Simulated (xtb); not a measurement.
Frequency calculation of C2H6FGe (part 1 of 2)

The run: frequency calculation of C2H6FGe, multiplicity 2. Method and program: GFN2-xTB (xtb 6.7.1 later snapshot).

The geometry was optimised with GFN2-xTB.

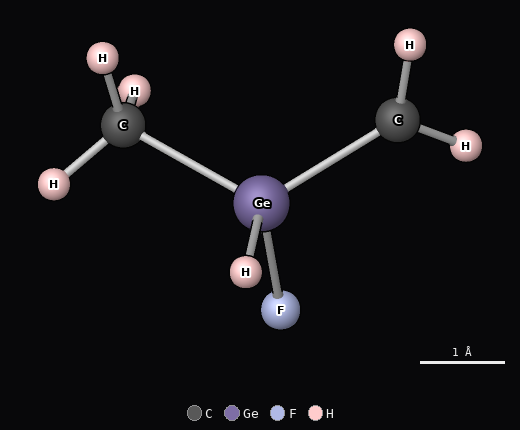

**Figure 1.** The input geometry (ball-and-stick view, seen on its broad side). Sticks mark near contacts. Bond lengths as drawn: C–Ge 1.91 to 1.98 Å, C–H 1.07 to 1.09 Å, F–Ge 1.76 Å and Ge–H 1.51 Å.

The input (mol.xyz):
```
10

C     -1.121355     1.405390    -0.453149
Ge     0.153650    -0.001323    -0.638723
C      0.770146    -0.890660     1.018864
F     -0.713108    -1.252309    -1.524069
H     -2.096472     1.337803    -0.901054
H     -0.922160     2.296486     0.113053
H      1.282169     0.293321    -1.605419
H     -0.088377    -1.244278     1.583437
H      1.337736    -0.203019     1.637573
H      1.397772    -1.741411     0.769477
```

File xtb.inp:
```
$hess
   step=0.002
$end
```

Run as:
```bash
xtb mol.xyz --hess --uhf 1 --input xtb.inp | tee out.txt
```

Output:
```
* xtb version 6.7.1
   ID    Z sym.   atoms
    1    6 C      1, 3
    2   32 Ge     2
    3    9 F      4
    4    1 H      5-10

           -------------------------------------------------
          |                Calculation Setup                |
           -------------------------------------------------

          program call               : xtb mol.xyz --hess --uhf 1 --input xtb.inp
          coordinate file            : mol.xyz
          omp threads                :                     1

           -------------------------------------------------
          |                 G F N 2 - x T B                 |
           -------------------------------------------------

      * Hamiltonian:
        H0-scaling (s, p, d)           1.850000    2.230000    2.230000
        zeta-weighting                 0.500000
      * Dispersion:
        s8                             2.700000
        a1                             0.520000
        a2                             5.000000
        s9                             5.000000
      * Repulsion:
        kExp                           1.500000    1.000000
        rExp                           1.000000
      * Coulomb:
        alpha                          2.000000
        third order                    shell-resolved
        anisotropic                    true
        a3                             3.000000
        a5                             4.000000
        cn-shift                       1.200000
        cn-exp                         4.000000
        max-rad                        5.000000

          ...................................................
          :                      SETUP                      :
          :.................................................:
          :  # basis functions                  28          :
          :  # atomic orbitals                  27          :
          :  # shells                           15          :
          :  # electrons                        25          :
          :  max. iterations                   250          :
          :  Hamiltonian                  GFN2-xTB          :
          :  restarted?                      false          :
          :  GBSA solvation                  false          :
          :  PC potential                    false          :
          :  electronic temp.          300.0000000     K    :
          :  accuracy                    1.0000000          :
          :  -> integral cutoff          0.2500000E+02      :
          :  -> integral neglect         0.1000000E-07      :
          :  -> SCF convergence          0.1000000E-05 Eh   :
          :  -> wf. convergence          0.1000000E-03 e    :
          :  Broyden damping             0.4000000          :
          :  net charge                          0          :
          :  unpaired electrons                  1          :
          ...................................................

 iter      E             dE          RMSdq      gap      omega  full diag
   1    -13.7859492 -0.137859E+02  0.609E+00    4.34       0.0  T
   2    -13.6752654  0.110684E+00  0.746E+00    8.15       1.0  T
   3    -14.0577594 -0.382494E+00  0.248E+00    6.28       1.0  T
   4    -14.0469602  0.107992E-01  0.126E+00    6.74       1.0  T
   5    -14.0599789 -0.130187E-01  0.336E-01    6.26       1.0  T
   6    -14.0601320 -0.153056E-03  0.274E-01    6.24       1.0  T
   7    -14.0602356 -0.103589E-03  0.295E-02    6.25       1.1  T
   8    -14.0602429 -0.728463E-05  0.223E-02    6.26       1.4  T
   9    -14.0602447 -0.186375E-05  0.758E-03    6.26       4.2  T
  10    -14.0602448 -0.352026E-07  0.119E-03    6.26      26.7  T
  11    -14.0602448 -0.783565E-09  0.768E-04    6.26      41.2  T
  12    -14.0602448 -0.263649E-09  0.696E-05    6.26     454.5  T

   *** convergence criteria satisfied after 12 iterations ***

         #    Occupation            Energy/Eh            Energy/eV
      -------------------------------------------------------------
         1        2.0000           -0.7672004             -20.8766
       ...           ...                  ...                  ...
         7        2.0000           -0.4880812             -13.2814
         8        2.0000           -0.4694037             -12.7731
         9        2.0000           -0.4679851             -12.7345
        10        2.0000           -0.4654162             -12.6646
        11        2.0000           -0.4330692             -11.7844
        12        2.0000           -0.4279873             -11.6461
        13        1.0000           -0.3598059              -9.7908 (HOMO)
        14                         -0.1298911              -3.5345 (LUMO)
        15                         -0.0688919              -1.8746
        16                         -0.0445846              -1.2132
        17                         -0.0117856              -0.3207
        18                          0.0992759               2.7014
       ...                                ...                  ...
        27                          1.0739765              29.2244
      -------------------------------------------------------------
                  HL-Gap            0.2299148 Eh            6.2563 eV
             Fermi-level           -0.3193726 Eh           -8.6906 eV

 SCC (total)                   0 d,  0 h,  0 min,  0.004 sec
 SCC setup                      ...        0 min,  0.000 sec (  1.536%)
 Dispersion                     ...        0 min,  0.000 sec (  1.021%)
 classical contributions        ...        0 min,  0.000 sec (  0.188%)
 integral evaluation            ...        0 min,  0.001 sec ( 13.600%)
 iterations                     ...        0 min,  0.002 sec ( 57.999%)
 molecular gradient             ...        0 min,  0.001 sec ( 23.677%)
 printout                       ...        0 min,  0.000 sec (  1.685%)

         :::::::::::::::::::::::::::::::::::::::::::::::::::::
         ::                     SUMMARY                     ::
         :::::::::::::::::::::::::::::::::::::::::::::::::::::
         :: total energy             -13.945228506944 Eh    ::
         :: gradient norm              0.000022895224 Eh/a0 ::
         :: HOMO-LUMO gap              6.256299157800 eV    ::
         ::.................................................::
         :: SCC energy               -14.060239215162 Eh    ::
         :: -> isotropic ES            0.013074891199 Eh    ::
         :: -> anisotropic ES          0.001312469073 Eh    ::
         :: -> anisotropic XC          0.005734267680 Eh    ::
         :: -> dispersion             -0.004482605426 Eh    ::
         :: repulsion energy           0.115010708217 Eh    ::
         :: add. restraining           0.000000000000 Eh    ::
         :: total charge              -0.000000000000 e     ::
         :::::::::::::::::::::::::::::::::::::::::::::::::::::

           -------------------------------------------------
          |                Numerical Hessian                |
           -------------------------------------------------
step length          :   0.00200
SCC accuracy         :   0.30000
Hessian scale factor :   1.00000
frozen atoms in %    :   0.00000    0
RMS gradient         :   0.00002
estimated CPU  time      0.00 min

writing file <hessian>, containing the non-mass-weighted Hessian matrix in atomic units (Eₕ/Bohr²).

 projected vibrational frequencies (cm⁻¹)
eigval :       -0.00    -0.00    -0.00     0.00     0.00     0.00
eigval :       93.63    96.54   150.90   176.51   181.36   443.28
eigval :      466.85   559.84   594.46   606.62   650.87   678.28
eigval :      774.35   801.19  1299.04  1330.51  1442.32  1444.60
eigval :     1862.31  3019.91  3025.13  3035.20  3091.79  3139.32
           -------------------------------------------------
          |                Property Printout                |
           -------------------------------------------------

    * Orbital Energies and Occupations

         #    Occupation            Energy/Eh            Energy/eV
      -------------------------------------------------------------
         1        2.0000           -0.7671999             -20.8766
         2        2.0000           -0.6361495             -17.3105
         3        2.0000           -0.5903679             -16.0647
         4        2.0000           -0.5683901             -15.4667
         5        2.0000           -0.4930745             -13.4172
         6        2.0000           -0.4889483             -13.3050
         7        2.0000           -0.4880809             -13.2814
         8        2.0000           -0.4694033             -12.7731
         9        2.0000           -0.4679846             -12.7345
        10        2.0000           -0.4654158             -12.6646
        11        2.0000           -0.4330691             -11.7844
        12        2.0000           -0.4279870             -11.6461
        13        1.0000           -0.3598058              -9.7908 (HOMO)
        14                         -0.1298907              -3.5345 (LUMO)
        15                         -0.0688915              -1.8746
        16                         -0.0445841              -1.2132
        17                         -0.0117852              -0.3207
        18                          0.0992765               2.7015
        19                          0.1331372               3.6228
        20                          0.1704173               4.6373
        21                          0.1815060               4.9390
        22                          0.1901508               5.1743
        23                          0.2038559               5.5472
        24                          0.2643040               7.1921
       ...                                ...                  ...
        27                          1.0739768              29.2244
      -------------------------------------------------------------
                  HL-Gap            0.2299151 Eh            6.2563 eV
             Fermi-level           -0.3193723 Eh           -8.6906 eV

     #   Z          covCN         q      C6AA      α(0)
     1   6          2.747    -0.127    31.200     9.146
     2  32          3.430     0.246   171.864    23.799
     3   6          3.660    -0.142    23.557     6.964
     4   9          0.715    -0.301    12.340     4.148
     5   1          0.926     0.080     1.978     2.199
     6   1          0.926     0.062     2.181     2.309
     7   1          0.934     0.003     3.000     2.708
     8   1          0.925     0.063     2.160     2.298
     9   1          0.925     0.050     2.320     2.382
    10   1          0.925     0.065     2.142     2.289

 Mol. C6AA /au·bohr⁶  :       1285.214703
 Mol. C8AA /au·bohr⁸  :      51266.128333
 Mol. α(0) /au        :         58.243337
```

The xtb run behind this (10 atoms in its input) needed 0.2 s of wall time on one thread of Arm Neoverse V1. The host was shared with other jobs, which can slow a run.
